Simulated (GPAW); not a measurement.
# Deformation density of graphene

Graphene, with a = 2.467 Å in the plane. Plotted is the density by PBE in GPAW (a 600 eV cutoff and 12 × 12 × 1 k-points) minus the superposed densities of free spherical atoms, in a plane that holds the shortest C–C distance. The geometry is the one relaxed with PBE. Red marks more electrons than in the free atoms, blue fewer; grey discs hide the 0.54 Å about each nucleus in or near the plane.

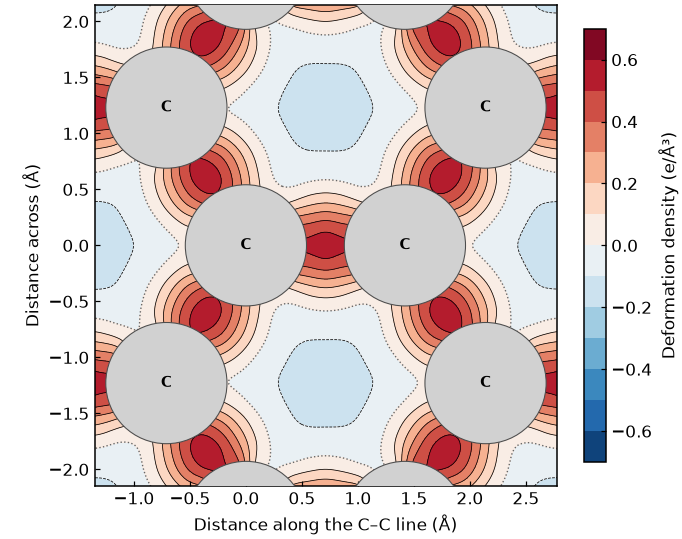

**Does electron density gather or thin out halfway between the two atoms?** It gathers: the map stands at 0.610 e/Å³ there.

**By how much does the density change from one colour step to the next?** By 0.1 e/Å³.

**What would the map show for atoms that didn't interact?** Zero everywhere, since the free atoms' density is taken off.

This pile-up between the nuclei is the sign of a covalent bond.

Unless a measurement is named, the values are calculated.

The run (GPAW, SCF and density, PBE, C, 2 atoms, k-mesh 12×12×1, cutoff 600 eV) took 6 s on 4 MPI ranks of Arm Neoverse N1, shared host.
